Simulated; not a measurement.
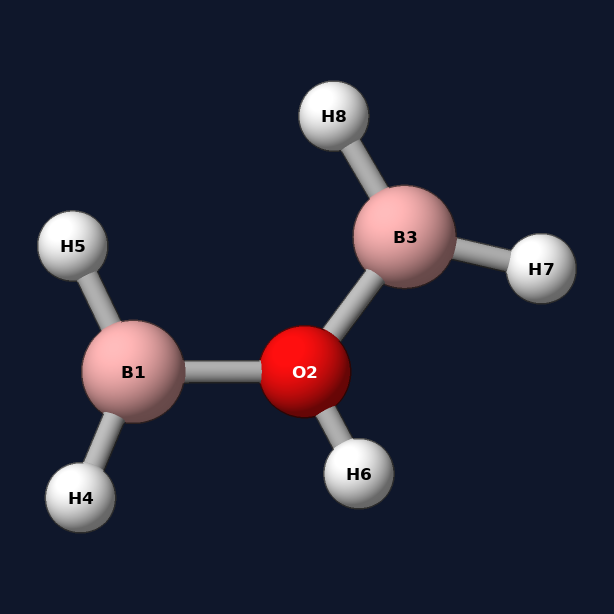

The questions are on Mulliken charges. State: charge +1, singlet. The geometry was computed by an optimisation with PBE0-D4/def2-TZVP. No frequency run is at hand to confirm it as a minimum. Level of theory: RKS PBE0-D4/def2-TZVP.

List the Mulliken charges.

| atom | value (e) |
| --- | --- |
| B1 | 0.14 |
| O2 | −0.22 |
| B3 | 0.14 |
| H4 | 0.13 |
| H5 | 0.12 |
| H6 | 0.42 |
| H7 | 0.13 |
| H8 | 0.12 |

Mulliken values depend strongly on the basis set and can even reverse the polarity of a bond.

The PBE0-D4/def2-TZVP run behind this (8 atoms in its input) took 8.5 s on 2 threads of Arm Neoverse V1. The host was shared with other jobs. The program was a development build.
